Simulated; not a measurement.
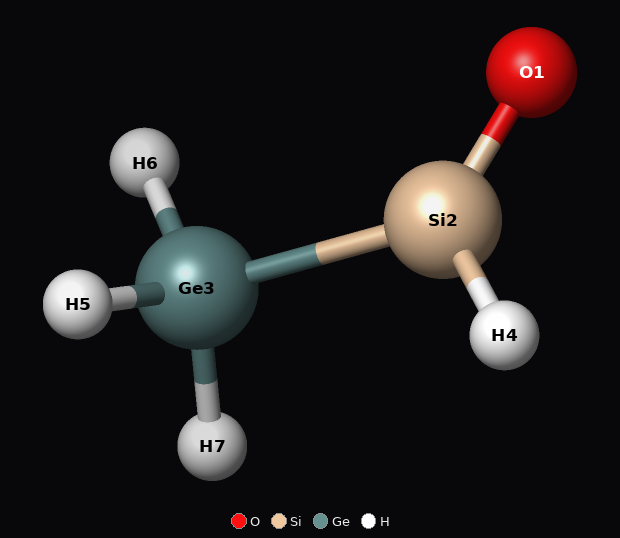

Atoms carry their numbers in the input. The computed structure is the end point of a PBE0-D4/def2-TZVP optimisation. No frequency run is at hand to confirm it as a minimum.

Estimate the angles O1–Si2–Ge3, O1–Si2–H4, Ge3–Si2–H4, Si2–Ge3–H6, Si2–Ge3–H5, H5–Ge3–H7, H5–Ge3–H6.

```json
{"angle": "O1–Si2–Ge3", "degrees": "123.7"}
{"angle": "O1–Si2–H4", "degrees": "122.0"}
{"angle": "Ge3–Si2–H4", "degrees": "114.2"}
{"angle": "Si2–Ge3–H6", "degrees": "110.1"}
{"angle": "Si2–Ge3–H5", "degrees": "108.7"}
{"angle": "H5–Ge3–H7", "degrees": "108.4"}
{"angle": "H5–Ge3–H6", "degrees": "110.5"}
```

The PBE0-D4/def2-TZVP relaxation behind this (7 atoms in its input) took 68 s (wall time) on 2 threads of Arm Neoverse V1. The host was shared with other jobs. The program was a development build.
